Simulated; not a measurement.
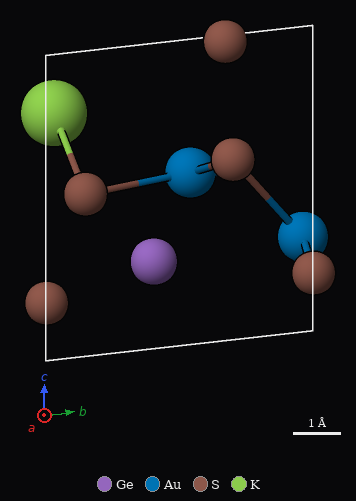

Starting frame of a dynamics run of an amorphous cell of composition KGeAu₂S₄ (8 atoms in the cell). Style: ball-and-stick. Shown: the simulation cell, along the a axis. Bonds to atoms that aren't drawn are left out.

All numbers below come from DFT, PAW plane waves, PBE.

Input
```yaml
crystal:
  lattice:
    - [5.182483, 0.539034, -0.874476]
    - [0.971396, 5.900641, 0.61476]
    - [-0.215728, -0.270281, 6.758064]
  atoms:
    - { symbol: Ge, position: [0.908707, 0.405432, 0.285303] }
    - { symbol: Au, position: [0.330698, 0.963835, 0.311666] }
    - { symbol: Au, position: [0.327598, 0.542123, 0.563429] }
    - { symbol: S, position: [0.793132, 0.003952, 0.188676] }
    - { symbol: S, position: [0.792025, 0.70207, 0.59014] }
    - { symbol: S, position: [0.989271, 0.673155, 0.979395] }
    - { symbol: S, position: [0.713814, 0.149655, 0.531067] }
    - { symbol: K, position: [0.307907, 0.031637, 0.8081] }
kpoints:
  mp_grid: { grid: [3, 3, 2] }
magnetization:
  spin_polarized: false
scf:
  occupations: { method: cold, width: 0.15 }
hamiltonian:
  pseudopotentials: { kind: paw }
  xc: pbe
basis:
  ecutwfc: 420
md:
  timestep: 1.0
  n_steps: 20
  ensemble: nve
  temperature: 100.0
  initial_velocities: maxwell_boltzmann
  seed: 658358
```

Command:
```bash
dft run input.yaml --threads 2 --pin off --max-ram 2560MiB --backend cpu --events-out ev --progress --plain --runs-dir out
```

Predict how the run goes.

Over the second half the temperature averages 214 K (spread ±53 K). It is well above the start because potential energy is released as heat. The potential energy still changes at the end, so equilibrium isn't shown. The potential energy in the second half lies on average 12.9 meV per atom below the first frame. In the second half of the run the atoms are, in the root-mean-square, this far from where they began (common drift taken out): K 0.06 Å, S 0.04 Å, Ge 0.02 Å, Au 0.02 Å. The run lasts only 20 fs, too short to tell vibration from diffusion.

Along the run:

| time (fs) | potential energy (meV/atom) | T (K) |
| --- | --- | --- |
| 0.0 | 0.0 | 100 |
| 2.0 | 0.1 | 99 |
| 4.0 | -0.3 | 102 |
| 6.0 | -1.2 | 111 |
| 8.0 | -2.6 | 123 |
| 10.0 | -4.6 | 141 |
| 12.0 | -7.2 | 163 |
| 14.0 | -10.3 | 191 |
| 16.0 | -14.0 | 224 |
| 18.0 | -18.4 | 263 |
| 20.0 | -23.5 | 308 |

The paths of the atoms, magnified 5 times:

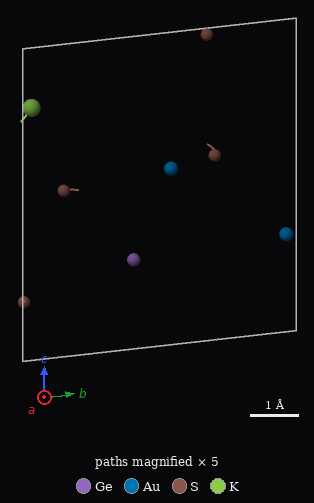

Limits of the set-up: the cell has an odd number of electrons but was run without spin polarisation; the k-point mesh may be coarse for a cell with partly filled bands; the periodic images lie only 5.3 Å apart, so the values are limited by the cell's size.

Timing: the run behind this (8 atoms in its input) took 1.9 min (wall time) on 2 threads of Arm Neoverse N1. The host was shared with other jobs. The program was a development build.
